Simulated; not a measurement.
## CH6SeSiSn: one change and its effect

System: CH6SeSiSn.
Method of run 1: RKS B2PLYP (frozen core)/def2-TZVPP.

The geometry comes from this level: PBE0-D4/def2-TZVP. Text and figures count atoms from 1; the logs count them from 0 in places.

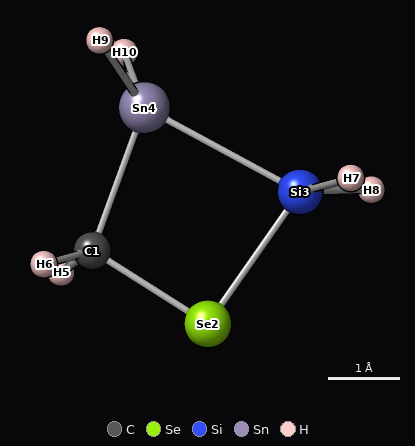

**Figure 1.** The structure (ball-and-stick view, seen on its broad side; atoms are numbered from 1 in the order of the input). Sticks mark near contacts.

The input, run 1:
```yaml
crystal:
  periodic: [false, false, false]
  atoms:
    - {symbol: C, position_ang: [-1.234165, 0.830271, -0.377061]}
    - {symbol: Se, position_ang: [-1.664350, -1.090276, -0.201659]}
    - {symbol: Si, position_ang: [0.506155, -1.640245, 0.317985]}
    - {symbol: Sn, position_ang: [0.890538, 0.873669, 0.078169]}
    - {symbol: H, position_ang: [-1.464296, 1.152043, -1.391342]}
    - {symbol: H, position_ang: [-1.839710, 1.392889, 0.331505]}
    - {symbol: H, position_ang: [0.656164, -2.264191, 1.660917]}
    - {symbol: H, position_ang: [1.140838, -2.556324, -0.668672]}
    - {symbol: H, position_ang: [1.251860, 1.795044, 1.471694]}
    - {symbol: H, position_ang: [1.839968, 1.455921, -1.218535]}
basis:
  gaussian: {orbitals: def2-TZVPP}
hamiltonian: {xc: {name: B2PLYP}}
```

Hardware: 4 threads of Intel Xeon @ 2.50GHz, 54 GiB of memory available, shared host.

Output (run 1):
```
Functional definition: B2PLYP
  parameter a = 0.53
  parameter c = 0.27
  exchange = (1 - a)*b88_x + a*exact_x
  correlation = (1 - c)*lyp_c + c*(mp2_os + mp2_ss)
1684 factors; integrals over basis functions are off by at most 9.5e-4 eV
mean field evaluation 1: about -80162.3467 eV, gradient 3.7e1 eV
mean field evaluation 2: about -80162.5128 eV, gradient 3.7e1 eV
mean field evaluation 4: about -80165.7057 eV, gradient 4.2e0 eV
mean field evaluation 8: about -80165.7548 eV, gradient 6.2e-2 eV
mean field evaluation 16: about -80165.7548 eV, gradient 6.3e-5 eV
mean field -80165.75483431 eV, -2946.0371518604 hartree, gradient 4.9e-6 eV, S^2 0.000000; 0 other end points of the search recorded, 0 dependent functions left out
19 core orbitals not correlated: weight in the atoms' cores, before any rotation towards them, 1.000 or more for the frozen orbitals, at most 0.000 for the correlated occupied ones
reference -80165.75502717 eV, -2946.0371589482 hartree; 22, 22 occupied and 214, 214 virtual orbitals, 1684 factors
second order -29.61941296 eV of doubles, -0.00000000 eV of singles
Total energy: -80173.75226867 eV, -2946.3310521526 hartree
```

For run 2 the input was changed thus:
```diff
-hamiltonian: {xc: {name: B2PLYP}}
+hamiltonian: {xc: {name: PBE-QIDH}}
```

What does this change do to the results?

The total energies belong to different methods, so their difference says nothing on which is more stable or more accurate. The functional changes from B2PLYP to PBE-QIDH.

Output (run 2):
```
Functional definition: PBE-QIDH
  parameter a = 3^(-1/3)
  parameter c = 1/3
  exchange = (1 - a)*pbe_x + a*exact_x
  correlation = (1 - c)*pbe_c + c*(mp2_os + mp2_ss)
1684 factors; integrals over basis functions are off by at most 9.5e-4 eV
mean field evaluation 1: about -80153.9328 eV, gradient 2.9e1 eV
mean field evaluation 2: about -80154.1477 eV, gradient 3.0e1 eV
mean field evaluation 4: about -80156.4069 eV, gradient 3.2e0 eV
mean field evaluation 8: about -80156.4423 eV, gradient 2.1e-1 eV
mean field evaluation 16: about -80156.4424 eV, gradient 1.6e-4 eV
mean field -80156.44240166 eV, -2945.6949262729 hartree, gradient 4.4e-6 eV, S^2 0.000000; 0 other end points of the search recorded, 0 dependent functions left out
19 core orbitals not correlated: weight in the atoms' cores, before any rotation towards them, 1.000 or more for the frozen orbitals, at most 0.000 for the correlated occupied ones
reference -80156.44241705 eV, -2945.6949268383 hartree; 22, 22 occupied and 214, 214 virtual orbitals, 1684 factors
second order -27.55032327 eV of doubles, -0.00000000 eV of singles
Total energy: -80165.62585813 eV, -2946.0324120736 hartree
```

The two runs side by side:

| quantity | run 1 | run 2 |
| --- | --- | --- |
| outcome | converged | converged |
| total energy (hartree) | −2946.331052 | −2946.032412 |
| basis functions | 255 | 255 |
| wall time (shared host) | 11 s | 10 s |
